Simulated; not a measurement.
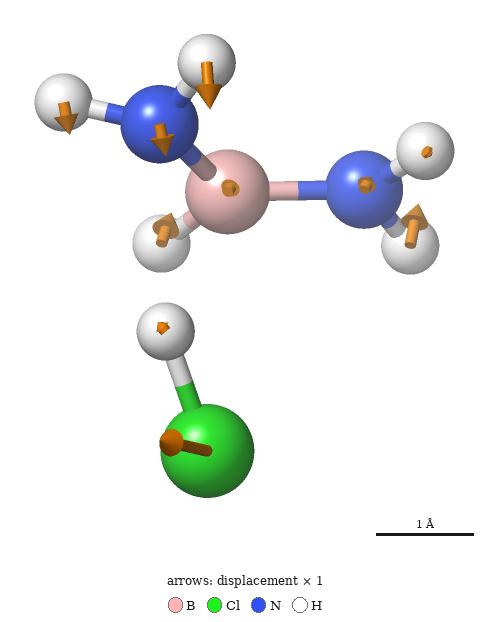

A relaxation of BN2H6Cl. The starting structure is drawn; orange arrows show the displacements, at their true length. The two geometries are superimposed by the best rigid fit.

A ball-and-stick model, seen at a tilt.

The run was meant to prepare an end point of a later path (reaction) calculation, from a guessed geometry; whether the relaxed structure still is that end point isn't judged here.

Theory: RKS revPBE/def2-SVP.

Input
```yaml
crystal:
  periodic: [false, false, false]
  atoms:
    - { symbol: B, position_ang: [0.126244, 0.626386, -0.298821] }
    - { symbol: Cl, position_ang: [-0.00143, -0.574647, 2.532581] }
    - { symbol: "N", position_ang: [1.359416, 0.047818, -0.681916] }
    - { symbol: H, position_ang: [1.421755, -0.932691, -0.950829] }
    - { symbol: H, position_ang: [2.271581, 0.474185, -0.51604] }
    - { symbol: H, position_ang: [-0.915645, 0.034437, -0.491121] }
    - { symbol: "N", position_ang: [0.046658, 2.010391, 0.273091] }
    - { symbol: H, position_ang: [0.849215, 2.642585, 0.280506] }
    - { symbol: H, position_ang: [-0.843337, 2.508012, 0.254554] }
    - { symbol: H, position_ang: [-0.044057, 0.691324, 2.092393] }
basis:
  gaussian: { orbitals: def2-SVP }
hamiltonian:
  xc: revpbe
relax:
  f_tol: 0.03
  max_steps: 50
output:
  orbitals: {}
```

Launched with:
```bash
dft run input.yaml --threads 2 --pin off --max-ram 3072MiB --backend cpu --events-out ev --progress --plain --runs-dir out
```

### Which element moves most?

Chlorine: up to 0.99 Å, against 0.53 Å for hydrogen.

### What happened in the run?

The energy falls by 0.280 eV in 9 geometry steps. The largest force component goes from 1.6 to 0.02 eV/Å. The largest move after the best rigid fit is that of Cl2, 0.99 Å. Largest moves by element: Cl 0.99 Å, H 0.53 Å, N 0.35 Å, B 0.20 Å. Some distances before and after: B1–N7 1.500 → 1.452 Å.

Limits of the set-up: the start holds two separate molecules, 2.2 Å apart at their closest, whose relative position is a soft coordinate and is computed without a dispersion correction.

Time and hardware: the revPBE/def2-SVP relaxation behind this (10 atoms in its input) needed 17 s of wall time on 2 threads of Arm Neoverse V1, with a peak memory of 0.12 GiB. The host was shared, and the program was a development build.
